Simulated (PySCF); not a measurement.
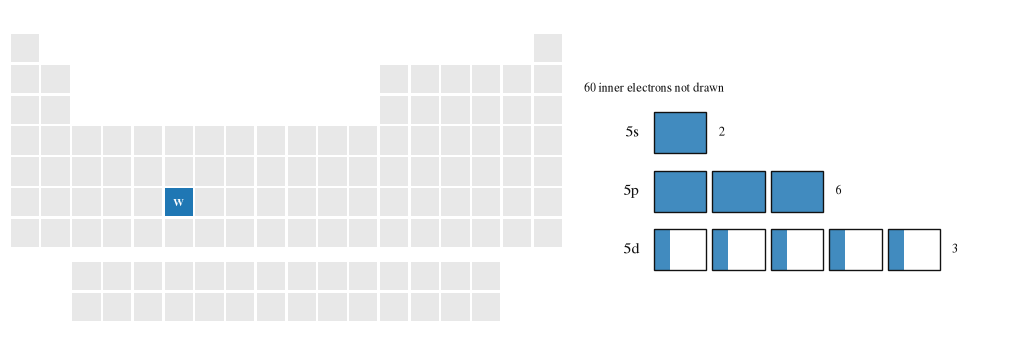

Fig. 1: Left, the place of tungsten in the periodic table; right, the outer shells of the nominal configuration: a box for each of the 2l + 1 orbitals, shaded by the share of the shell that is filled, with the electron count at the right.

## Run report: W³⁺, atomic calculation

System: W³⁺, configuration 1s2 2s2 2p6 3s2 3p6 3d10 4s2 4p6 4d10 4f14 5s2 5p6 5d3, multiplicity 4.
Method: unrestricted PBEsol, aug-cc-pV5Z-PP with ECP60, scalar-relativistic core potential (PySCF).

## Input file
```python
from pyscf import gto, scf, dft, mp, cc
import basis_set_exchange as bse
txt = bse.get_basis("aug-cc-pV5Z-PP", elements=["W"], fmt="nwchem", header=False)
cut = txt.index("\nECP")
mol = gto.M(atom="W 0 0 0", charge=3, spin=3, symmetry="D2h",
            basis=gto.basis.parse(txt[:cut]),
            ecp={"W": gto.basis.parse_ecp(txt[cut:])})
mf = dft.UKS(mol, xc="PBEsol")
mf.irrep_nelec = {'Ag': (1, 1), 'B1g': (1, 0), 'B2g': (1, 0), 'B3g': (1, 0), 'B1u': (1, 1), 'B2u': (1, 1), 'B3u': (1, 1)}
mf.kernel()
```

The script is an equivalent of what the driver set up; the driver started from orbitals of its own, so the log can be shorter than this script's would be, and it computed the properties (radii, ⟨L²⟩, response) afterwards. It held the occupations shell by shell, which the script's counts by irreducible representation don't always enforce.

Hardware: 1 thread of Arm Neoverse V2, 23 GiB of memory available, shared host.

The run was one of a batch that the task file lists, launched with:
```bash
OMP_NUM_THREADS=1 python <driver script> TASK.json OUT
```

## Output (extracts)
```
damping factor = 0
level_shift factor = 0
DIIS = <class 'pyscf.scf.diis.CDIIS'>
diis_start_cycle = 1
diis_space = 10
diis_damp = 0
SCF conv_tol = 1e-09
SCF conv_tol_grad = None
number electrons alpha = 7  beta = 4
XC functionals = PBEsol
    J. P. Perdew, A. Ruzsinszky, G. I. Csonka, O. A. Vydrov, G. E. Scuseria, L. A. Constantin, X. Zhou, and K. Burke.,  Phys. Rev. Lett. 100, 136406 (2008)
    J. P. Perdew, A. Ruzsinszky, G. I. Csonka, O. A. Vydrov, G. E. Scuseria, L. A. Constantin, X. Zhou, and K. Burke.,  Phys. Rev. Lett. 100, 136406 (2008)
cycle= 1 E= -65.3560646079693  delta_E= -0.00398  |g|= 0.00615  |ddm|= 0.324
cycle= 2 E= -65.356072728923  delta_E= -8.12e-06  |g|= 0.00049  |ddm|= 0.0101
cycle= 3 E= -65.3560727802328  delta_E= -5.13e-08  |g|= 5.83e-05  |ddm|= 0.000343
cycle= 4 E= -65.3560727810366  delta_E= -8.04e-10  |g|= 1.41e-05  |ddm|= 3.81e-05
converged SCF energy = -65.3560727810366  <S^2> = 3.7508044  2S+1 = 4.0004022
```

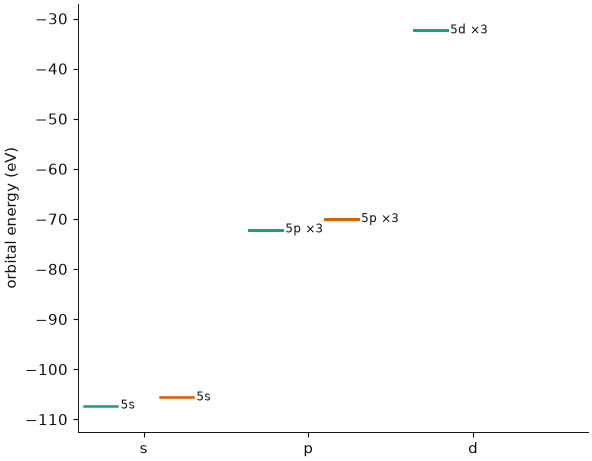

Fig. 2: Orbital energies of the mean field, from the top down to −107.3 eV, by angular momentum, α spin at the left of each column and β at the right; ×n counts the orbitals under one label. The highest filled orbital is 5d α at −32.3 eV, the lowest empty one d α at −31.5 eV.

## Results in brief

- outcome: converged
- total energy (valence electrons, under a core potential): −65.356073 hartree
- ⟨S²⟩: 3.751
- ⟨L²⟩: 12.01
- SCF iterations: 4
- wall time: 4.1 s
